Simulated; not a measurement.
| atom | x (Å) | y (Å) | z (Å) |
| --- | --- | --- | --- |
| Si | -1.5622 | 0.1795 | -1.0921 |
| O | -0.8841 | -1.1802 | 1.2529 |
| C | -0.2865 | -0.8112 | -0.0226 |
| Si | 1.4186 | 0.0288 | 0.3061 |
| S | 1.0848 | 1.5487 | 1.8694 |
| H | -2.8154 | -0.6446 | -1.2594 |
| H | -1.0015 | 0.5222 | -2.4556 |
| H | -1.9190 | 1.4596 | -0.3729 |
| H | -0.8718 | -0.3529 | 1.7868 |
| H | -0.0772 | -1.7654 | -0.5583 |
| H | 1.9776 | 0.7195 | -0.9152 |
| H | 2.4167 | -0.9606 | 0.8560 |
| H | 1.6412 | 0.7822 | 2.8548 |

Level of theory: RKS revPBE/cc-pVDZ.

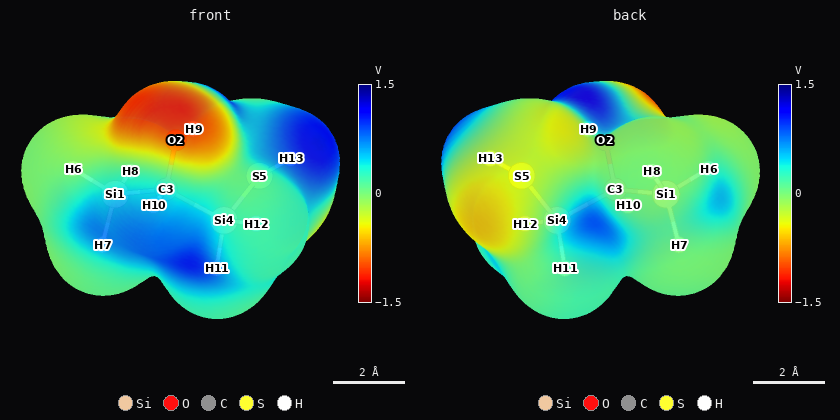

CH8OSSi2. The molecular electrostatic potential painted on the density surface at 0.001 e/bohr³, seen from the front and from behind; the colour scale runs from red (negative) to blue (positive).

Question: Where is the surface potential most negative and most positive?

Answer: The most negative region (about −1.1 V, or −25 kcal/mol for a unit charge) lies over O2, the most positive (about +1.2 V, or +28 kcal/mol for a unit charge) over H9 and H13. O2 is a likely acceptor of a hydrogen bond.

Run time: the revPBE/cc-pVDZ relaxation behind this (13 atoms in its input) needed 77 s of wall time on 2 threads of Intel Xeon Platinum 8488C (Sapphire Rapids), with a peak memory of 0.2 GiB. The host was shared, and the program was a development build.
